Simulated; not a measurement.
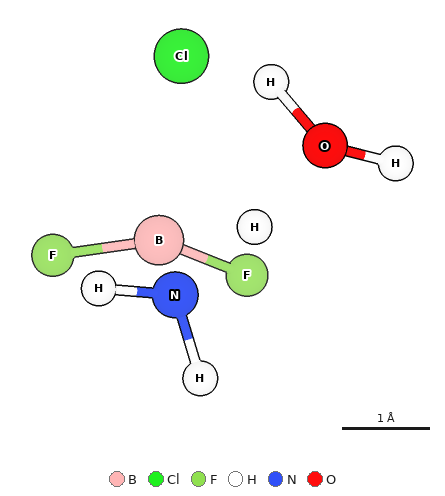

**Figure 1.** The structure as given in the input (ball-and-stick view, seen at a tilt). Bond lengths as drawn: B–F 1.32 Å, H–N 1.01 Å and H–O 0.96 to 1.27 Å.

# Geometry relaxation of BNH5ClOF2

System: BNH5ClOF2.
Method: RKS PBE0/def2-SVP.

The input holds or restrains some coordinates. It belongs to a series of runs on one base structure; here: pulled along the bonds that form and break, towards end B.

## Input
```yaml
crystal:
  periodic: [false, false, false]
  atoms:
    - { symbol: B, position_ang: [-0.4531, -1.2989, 0.087] }
    - { symbol: Cl, position_ang: [1.6648, -1.1749, 0.542] }
    - { symbol: F, position_ang: [-0.621, -2.3541, -0.6897] }
    - { symbol: F, position_ang: [-1.1001, -1.2482, 1.2417] }
    - { symbol: H, position_ang: [0.1052, 1.1301, -0.2278] }
    - { symbol: "N", position_ang: [-0.7083, 0.24, -0.8104] }
    - { symbol: H, position_ang: [1.596, 0.5764, 0.563] }
    - { symbol: O, position_ang: [1.0132, 1.7001, 0.4665] }
    - { symbol: H, position_ang: [-0.4533, 0.1036, -1.7777] }
    - { symbol: H, position_ang: [-1.6832, 0.4946, -0.7364] }
    - { symbol: H, position_ang: [0.6399, 1.8313, 1.3419] }
basis:
  gaussian: { orbitals: def2-SVP }
hamiltonian:
  xc: pbe0
relax:
  f_tol: 0.15
  max_steps: 25
  restrain:
    - { distance: [0, 5], at: 1.55, k: 30.0 }
    - { distance: [4, 7], at: 0.97, k: 30.0 }
    - { distance: [6, 1], at: 1.33, k: 30.0 }
    - { distance: [0, 1], at: 3.16, k: 30.0 }
    - { distance: [4, 5], at: 2.32, k: 30.0 }
    - { distance: [6, 7], at: 2.27, k: 30.0 }
output:
  orbitals: {}
```

Hardware: 2 threads of AMD EPYC (Zen 4), 16 GiB of memory available, shared host.

Launch command:
```bash
dft run input.yaml --threads 2 --pin off --max-ram 3072MiB --backend cpu --events-out ev --progress --plain --runs-dir out
```

## Output
```
The last accepted step is kept in [file] (removed where the run ends without a failure and the disk answers)
Engine: dft, x86_64-unknown-linux-gnu
Functional definition: PBE0
  parameter a = 0.25
  parameter kappa = 0.804
  parameter beta = 0.06672455060314922
  exchange = (1 - a)*pbe_x(kappa = kappa, mu = beta*pi^2/3) + a*exact_x
  correlation = pbe_c(beta = beta)
1201 factors; integrals over basis functions are off by at most 4.9e-4 eV
mean field evaluation 1: about -22223.2934 eV, gradient 6.2e1 eV
mean field evaluation 2: about -22217.4545 eV, gradient 8.3e1 eV
mean field evaluation 4: about -22229.9635 eV, gradient 3.0e0 eV
mean field evaluation 8: about -22230.0452 eV, gradient 5.2e-2 eV
mean field evaluation 16: about -22230.0452 eV, gradient 8.1e-6 eV
mean field -22230.04523161 eV, -816.9390941958 hartree, gradient 9.5e-6 eV, S^2 0.000000; 0 other end points of the search recorded, 0 dependent functions left out
the calculation of the forces begins
reference -22230.04525544 eV, -816.9390950715 hartree; 30, 30 occupied and 83, 83 virtual orbitals, 1201 factors
relax step   1: F+E_penalty+E_count = -22230.04523161 eV  Δ(F+E_penalty+E_count) = +0.000e0 eV  max|allowed force component| = 3.002e0 eV/Å  E_restraint = 49.18415274 eV  max|allowed force component, restraints' pulls added| = 3.710e1 eV/Å  Δτ_max = 0.0000 Å  (28 SCF iters, accepted)
  distance B 0 - N 5 = 1.7996 Å
  distance H 4 - O 7 = 1.2773 Å
  distance H 6 - Cl 1 = 1.7528 Å
  distance B 0 - Cl 1 = 2.1698 Å
  distance H 4 - N 5 = 1.3392 Å
  distance H 6 - O 7 = 1.2695 Å
these checks for a lower state are left out or cut short: starts, cluster_reference, orbital_swaps, neighbouring_geometries, increment
1201 factors; integrals over basis functions are off by at most 5.5e-4 eV
mean field -22229.87118663 eV, -816.9326981609 hartree, gradient 1.2e-5 eV, S^2 0.000000; 0 other end points of the search recorded, 0 dependent functions left out
[... from here on the field's lines of each further geometry are left out, up to the last ...]
relax step   2: F+E_penalty+E_count = -22229.87118663 eV  Δ(F+E_penalty+E_count) = +1.740e-1 eV  max|allowed force component| = 2.846e0 eV/Å  E_restraint = 21.05385109 eV  max|allowed force component, restraints' pulls added| = 2.507e1 eV/Å  Δτ_max = 0.1949 Å  (34 SCF iters, accepted)
relax step   3: F+E_penalty+E_count = -22230.34036781 eV  Δ(F+E_penalty+E_count) = -4.692e-1 eV  max|allowed force component| = 1.828e0 eV/Å  E_restraint = 5.17073241 eV  max|allowed force component, restraints' pulls added| = 1.107e1 eV/Å  Δτ_max = 0.1949 Å  (35 SCF iters, accepted)
relax step   4: F+E_penalty+E_count = -22230.34191905 eV  Δ(F+E_penalty+E_count) = -1.551e-3 eV  max|allowed force component| = 1.449e0 eV/Å  E_restraint = 0.25305405 eV  max|allowed force component, restraints' pulls added| = 1.979e0 eV/Å  Δτ_max = 0.1903 Å  (28 SCF iters, accepted)
relax step   5: F+E_penalty+E_count = -22230.37362839 eV  Δ(F+E_penalty+E_count) = -3.171e-2 eV  max|allowed force component| = 1.605e0 eV/Å  E_restraint = 0.08897753 eV  max|allowed force component, restraints' pulls added| = 1.314e0 eV/Å  Δτ_max = 0.1934 Å  (28 SCF iters, accepted)
relax step   6: F+E_penalty+E_count = -22230.42167933 eV  Δ(F+E_penalty+E_count) = -4.805e-2 eV  max|allowed force component| = 1.348e0 eV/Å  E_restraint = 0.07437257 eV  max|allowed force component, restraints' pulls added| = 1.495e0 eV/Å  Δτ_max = 0.1927 Å  (28 SCF iters, accepted)
relax step   7: F+E_penalty+E_count = -22230.51574964 eV  Δ(F+E_penalty+E_count) = -9.407e-2 eV  max|allowed force component| = 2.167e0 eV/Å  E_restraint = 0.08019528 eV  max|allowed force component, restraints' pulls added| = 4.782e-1 eV/Å  Δτ_max = 0.2000 Å  (28 SCF iters, accepted)
relax step   8: F+E_penalty+E_count = -22230.53059906 eV  Δ(F+E_penalty+E_count) = -1.485e-2 eV  max|allowed force component| = 1.627e0 eV/Å  E_restraint = 0.08403159 eV  max|allowed force component, restraints' pulls added| = 1.756e-1 eV/Å  Δτ_max = 0.1531 Å  (27 SCF iters, accepted)
the calculation of the forces begins
reference -22230.53368361 eV, -816.9570444756 hartree; 30, 30 occupied and 83, 83 virtual orbitals, 1201 factors
relax step   9: F+E_penalty+E_count = -22230.53365853 eV  Δ(F+E_penalty+E_count) = -3.059e-3 eV  max|allowed force component| = 1.733e0 eV/Å  E_restraint = 0.08016573 eV  max|allowed force component, restraints' pulls added| = 1.254e-1 eV/Å  Δτ_max = 0.0792 Å  (30 SCF iters, accepted)
```

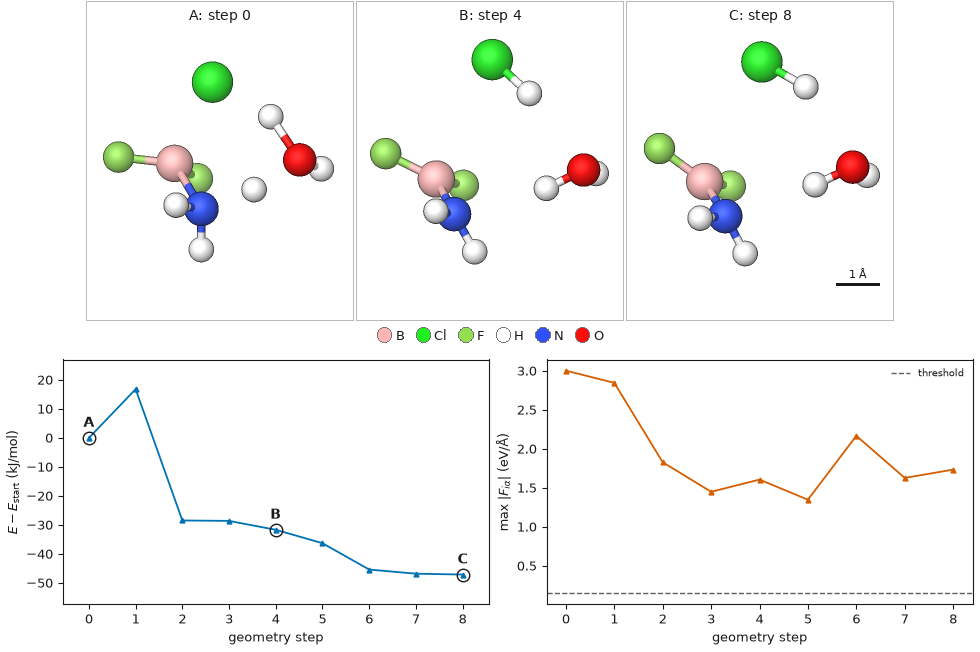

**Figure 2.** Frames of the restrained relaxation (ball-and-stick view, seen at a tilt) above the curves, on which the letters mark them (the first geometry is step 0 here and step 1 in the log).

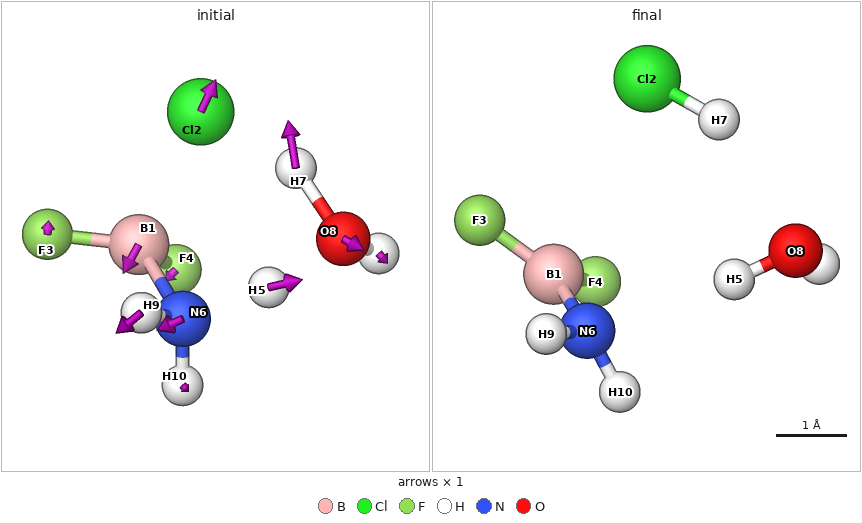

**Figure 3.** Before (left) and after (right) the restrained relaxation, at one scale (ball-and-stick view, seen at a tilt). The pink arrows give the displacements, at true length. H7 moves most after the best rigid fit: 0.72 Å. Largest moves by element: H 0.72 Å, Cl 0.53 Å, B 0.48 Å, N 0.44 Å, O 0.37 Å, F 0.24 Å. Among the contacts that change: H7–O8 1.270 → 2.259 Å, Cl2–H7 1.753 → 1.312 Å, B1–N6 1.800 → 1.480 Å, H5–O8 1.277 → 0.971 Å. New bonds form: Cl2–H7 (1.75 → 1.31 Å), H5–O8 (1.28 → 0.97 Å). Among the angles that change: F4–B1–N6 109.4° → 119.5°, B1–N6–H10 108.4° → 117.9°, F3–B1–N6 111.8° → 120.9°. The energy falls by 47.1 kJ/mol in 8 geometry steps. The largest force component goes from 3 to 1.7 eV/Å. (Atoms are counted from 1 in the order of the input.)

```
  distance B 0 - N 5 = 1.4802 Å
  distance H 4 - O 7 = 0.9711 Å
  distance H 6 - Cl 1 = 1.3122 Å
  distance B 0 - Cl 1 = 3.1618 Å
  distance H 4 - N 5 = 2.3148 Å
  distance H 6 - O 7 = 2.2588 Å
1201 factors; integrals over basis functions are off by at most 1.4e-3 eV
mean field -22230.53365853 eV, -816.9570435542 hartree, gradient 1.4e-5 eV, S^2 0.000000; 1 other end points of the search recorded, 0 dependent functions left out
the calculation of the forces begins
reference -22230.53368361 eV, -816.9570444756 hartree; 30, 30 occupied and 83, 83 virtual orbitals, 1201 factors
Total energy: -22230.53368361 eV, -816.9570444756 hartree
Atom 0 at    -0.881922    -1.292620    -0.140198 Å, force    -0.238483     1.733117    -1.176457 eV/Å
Atom 1 at     2.158747    -1.184158     0.719806 Å, force     0.056399     0.564171     0.050003 eV/Å
Atom 2 at    -0.419456    -2.400765    -0.683324 Å, force     0.007033     0.025188    -0.014670 eV/Å
Atom 3 at    -1.294520    -1.307399     1.114891 Å, force    -0.007859     0.025525     0.020865 eV/Å
Atom 4 at     0.406452     1.554117    -0.071571 Å, force    -0.013084    -0.084697     0.035507 eV/Å
Atom 5 at    -1.016321    -0.053108    -0.938061 Å, force     0.205192    -1.633599     1.166710 eV/Å
Atom 6 at     2.129306     0.127547     0.739350 Å, force    -0.155855    -0.276561    -0.066641 eV/Å
Atom 7 at     0.991043     2.065231     0.511515 Å, force     0.078703    -0.330120     0.074354 eV/Å
Atom 8 at    -0.874475    -0.118890    -1.939706 Å, force    -0.005566     0.008518     0.035174 eV/Å
Atom 9 at    -1.752752     0.596942    -0.684276 Å, force     0.059145    -0.034907     0.000515 eV/Å
Atom 10 at     0.553999     2.013105     1.371674 Å, force     0.014376     0.003366    -0.125361 eV/Å
Dipole moment:    -0.553334     0.399323    -0.217020 e Å
```

## Trajectory as extended XYZ (Å, eV, eV/Å), 9 frames, from step=1 to step=9
```
11
Properties=species:S:1:pos:R:3:forces:R:3 step=1 energy=-22230.04523
B    -0.4531   -1.2989    0.0870    0.5862   2.5274  -1.2218
Cl    1.6648   -1.1749    0.5420   -1.0604   0.5440  -0.2972
F    -0.6210   -2.3541   -0.6897    0.0949  -0.2315  -0.2585
F    -1.1001   -1.2482    1.2417   -0.0698   0.1553   0.3032
H     0.1052    1.1301   -0.2278   -0.5726  -0.7162  -0.2368
N    -0.7083    0.2400   -0.8104    1.9289  -1.4375   2.6222
H     1.5960    0.5764    0.5630   -1.5571   2.1411  -0.1039
O     1.0132    1.7001    0.4665    1.1967  -3.0024  -0.5927
H    -0.4533    0.1036   -1.7777   -0.0331  -0.0429  -0.4635
H    -1.6832    0.4946   -0.7364   -0.4257   0.0798  -0.0949
H     0.6399    1.8313    1.3419   -0.0881  -0.0169   0.3438
11
Properties=species:S:1:pos:R:3:forces:R:3 step=2 energy=-22229.87119
B    -0.6168   -1.2657    0.0253   -0.6790   2.5713  -2.1166
Cl    1.8430   -1.1056    0.5797   -0.6261   1.8475  -0.1342
F    -0.6286   -2.3698   -0.6959    0.3590  -0.2452   0.2725
F    -1.1129   -1.2506    1.2521    0.2515   0.0998  -0.1892
H     0.2072    1.2416   -0.1488    0.9414   0.8442   1.3004
N    -0.7779    0.1164   -0.8395    1.5597  -1.9443   2.8455
H     1.6604    0.4034    0.5704   -0.2503  -0.7721  -0.1206
O     0.9560    1.8038    0.4463   -0.3929  -2.2971  -1.4412
H    -0.4602    0.0963   -1.7942   -0.1324  -0.3316  -0.4781
H    -1.7029    0.4931   -0.7452   -0.6535   0.2007  -0.1279
H     0.6327    1.8372    1.3498   -0.3772   0.0267   0.1892
11
Properties=species:S:1:pos:R:3:forces:R:3 step=3 energy=-22230.34037
B    -0.7825   -1.2540   -0.0395   -0.2454   1.5095  -1.6487
Cl    1.9762   -1.0690    0.6143    0.0187   0.2586   0.0018
F    -0.6186   -2.3858   -0.6929    0.2949  -0.4481   0.4141
F    -1.1060   -1.2504    1.2501   -0.0017   0.0987  -0.6197
H     0.3077    1.3799   -0.0681   -1.7506  -1.3873  -1.0543
N    -0.8573   -0.0087   -0.8701    0.4490  -1.1135   1.7657
H     1.7491    0.2306    0.5857    0.0509   0.0066  -0.0866
O     0.8846    1.9327    0.4168    1.8280   1.0227   1.7650
H    -0.4622    0.0885   -1.8004   -0.2842  -0.5254   0.0477
H    -1.7159    0.4990   -0.7464   -0.2725   0.4938  -0.0109
H     0.6251    1.8372    1.3505   -0.0871   0.0843  -0.5739
11
Properties=species:S:1:pos:R:3:forces:R:3 step=4 energy=-22230.34192
B    -0.9127   -1.3025   -0.0993    0.7799   0.8088  -1.0721
Cl    2.1208   -1.1272    0.6599    0.1493  -0.4775   0.0248
F    -0.5891   -2.4554   -0.6709   -0.0772   0.0983   0.3797
F    -1.1309   -1.2596    1.2129   -0.3881  -0.0034  -0.5865
H     0.3400    1.5444   -0.0707   -0.8295  -0.7880  -0.6602
N    -0.9646   -0.1015   -0.9232   -0.6433  -0.1535   1.4489
H     1.8713    0.1247    0.6129   -0.0926   0.7342  -0.0735
O     0.8734    2.1171    0.4626    0.7672   0.1934   1.1661
H    -0.5088    0.0462   -1.8144   -0.2651  -0.5125  -0.1144
H    -1.7297    0.5555   -0.7390    0.5727  -0.1292  -0.0775
H     0.6303    1.8584    1.3693    0.0268   0.2292  -0.4352
11
Properties=species:S:1:pos:R:3:forces:R:3 step=5 energy=-22230.37363
B    -0.8253   -1.2932   -0.0960   -1.6053   1.0601  -1.1522
Cl    2.2369   -1.1666    0.6843   -0.1291   0.2005  -0.0505
F    -0.5998   -2.4799   -0.6463    0.5325   0.3634   0.2993
F    -1.2690   -1.2608    1.1723    0.5712   0.1770  -0.7660
H     0.3188    1.5891   -0.0351    0.0513  -0.0189  -0.0673
N    -0.9776   -0.0949   -0.9512    0.5595  -0.9757   1.1568
H     1.9782    0.1032    0.5790   -0.0110   0.1233   0.0319
O     0.9302    2.1050    0.5168   -0.3645  -0.6564   0.7542
H    -0.6481   -0.0369   -1.9198   -0.3263  -0.2913   0.5570
H    -1.7020    0.5849   -0.7162    0.3533  -0.2089  -0.0443
H     0.5578    1.9501    1.4123    0.3685   0.2270  -0.7188
11
Properties=species:S:1:pos:R:3:forces:R:3 step=6 energy=-22230.42168
B    -0.9094   -1.3042   -0.1191    0.0032   1.1563  -0.8195
Cl    2.1683   -1.1984    0.6076    0.0635   1.2412   0.0151
F    -0.5457   -2.4830   -0.6261   -0.1321   0.6771   0.2351
F    -1.2494   -1.2482    1.1788    0.0667   0.0780  -0.9541
H     0.3525    1.5303   -0.0072    0.1422  -0.0121   0.0278
N    -0.9963   -0.0926   -0.9657    0.0661  -1.3475   1.2362
H     2.1606    0.1400    0.6291   -0.2050  -0.9719   0.0067
O     0.9514    2.0531    0.5554   -0.8298  -0.3902   1.1649
H    -0.6989   -0.0761   -1.9430   -0.2658  -0.2203   0.4308
H    -1.6897    0.6171   -0.7298    0.2721  -0.1967  -0.0919
H     0.4567    2.0620    1.4201    0.8188  -0.0138  -1.2511
11
Properties=species:S:1:pos:R:3:forces:R:3 step=7 energy=-22230.51575
B    -0.9134   -1.3148   -0.1275   -0.4053   2.1665  -1.4100
Cl    2.1608   -1.1309    0.5921    0.0921   0.3837   0.1145
F    -0.4046   -2.4180   -0.6238    0.0522  -0.1796  -0.0758
F    -1.4187   -1.3079    1.0908    0.0436  -0.0561   0.2366
H     0.4164    1.4581    0.0107   -0.0728  -0.0599  -0.0805
N    -1.0209   -0.0846   -0.9469    0.4109  -1.8898   1.3080
H     2.1613    0.1681    0.7255   -0.1551  -0.1277  -0.1034
O     0.9664    2.0744    0.5182    0.2560  -0.3065  -0.1689
H    -0.8364   -0.1398   -1.9391    0.0519   0.0351  -0.0580
H    -1.6819    0.6343   -0.6924   -0.1502   0.0319   0.0337
H     0.5711    2.0611    1.3925   -0.1233   0.0024   0.2039
11
Properties=species:S:1:pos:R:3:forces:R:3 step=8 energy=-22230.53060
B    -0.9036   -1.2899   -0.1403   -0.0104   1.6171  -1.1688
Cl    2.1397   -1.1674    0.6996    0.1077   0.4854   0.0501
F    -0.4133   -2.3878   -0.6833   -0.0430   0.0313   0.0048
F    -1.3214   -1.3202    1.1113   -0.0859   0.0355   0.0254
H     0.4439    1.5019   -0.0314   -0.1578  -0.1130  -0.0796
N    -1.0234   -0.0457   -0.9312    0.0989  -1.6268   1.1821
H     2.1777    0.1414    0.7284   -0.2015  -0.2151  -0.0391
O     1.0081    2.0622    0.5213    0.2376  -0.2499   0.0104
H    -0.8541   -0.1172   -1.9269    0.0170  -0.0124  -0.0505
H    -1.8111    0.5571   -0.7201    0.0711   0.0665   0.0494
H     0.5577    2.0655    1.3727   -0.0338  -0.0186   0.0159
11
Properties=species:S:1:pos:R:3:forces:R:3 step=9 energy=-22230.53366
B    -0.8819   -1.2926   -0.1402   -0.2385   1.7331  -1.1765
Cl    2.1587   -1.1842    0.7198    0.0564   0.5642   0.0500
F    -0.4195   -2.4008   -0.6833    0.0070   0.0252  -0.0147
F    -1.2945   -1.3074    1.1149   -0.0079   0.0255   0.0209
H     0.4065    1.5541   -0.0716   -0.0131  -0.0847   0.0355
N    -1.0163   -0.0531   -0.9381    0.2052  -1.6336   1.1667
H     2.1293    0.1275    0.7393   -0.1559  -0.2766  -0.0666
O     0.9910    2.0652    0.5115    0.0787  -0.3301   0.0744
H    -0.8745   -0.1189   -1.9397   -0.0056   0.0085   0.0352
H    -1.7528    0.5969   -0.6843    0.0591  -0.0349   0.0005
H     0.5540    2.0131    1.3717    0.0144   0.0034  -0.1254
```

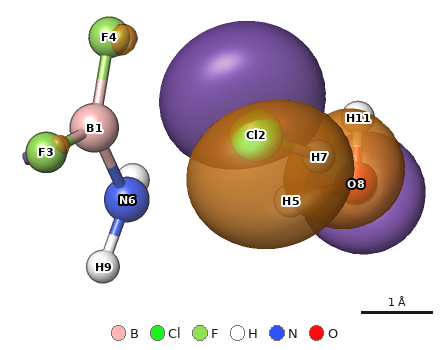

**Figure 4.** The HOMO−1 at ±0.1 Å⁻³ᐟ² (orange and purple are the two phases), seen from the side. Its energy is −8.83 eV.

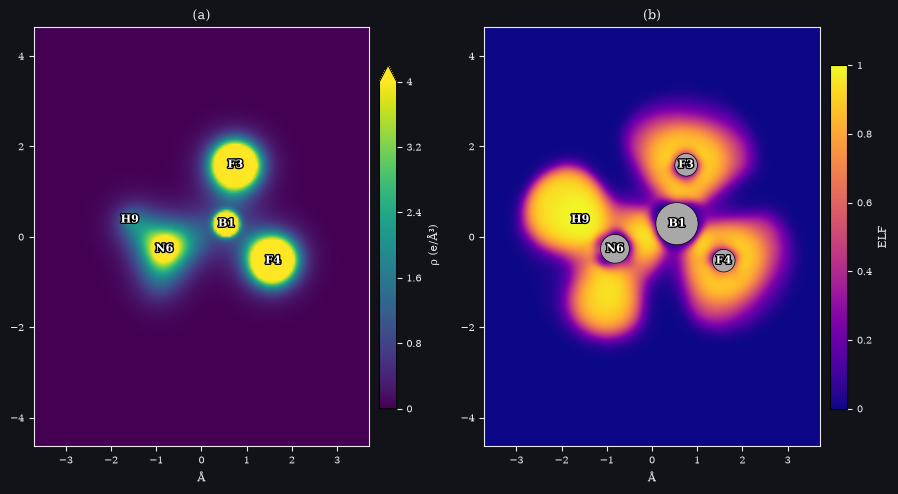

**Figure 5.** (a) total electron density; (b) ELF on the plane of atoms F3, B1 and N6. Grey discs, where drawn, cover atomic cores. B–F (1.32 Å): ρ is about 2.2 e/Å³ halfway; the ELF peaks at about 0.85 between the atoms (a shared but strongly polarised pair). B–N (1.48 Å): ρ at the midpoint is about 1.7 e/Å³; the ELF peaks at about 0.95 between the atoms (a shared but strongly polarised pair). N–H (1.01 Å): ρ at the midpoint is about 2.8 e/Å³, with its minimum of 2.2 e/Å³ about 0.8 Å from N; the ELF climbs to about 1 towards the hydrogen, as it does in any bond to H; a covalent bond by its length.

## Results in brief

```tsv
quantity	value
outcome	converged under the restraints of the input
total energy	−22230.5337 eV
mean-field energy	−22230.5337 eV
largest force (length of the vector) at the end, held atoms and coordinates included	2.108 eV/Å
wall time	21 s (CPU time 40 s)
peak memory	0.28 GiB
```
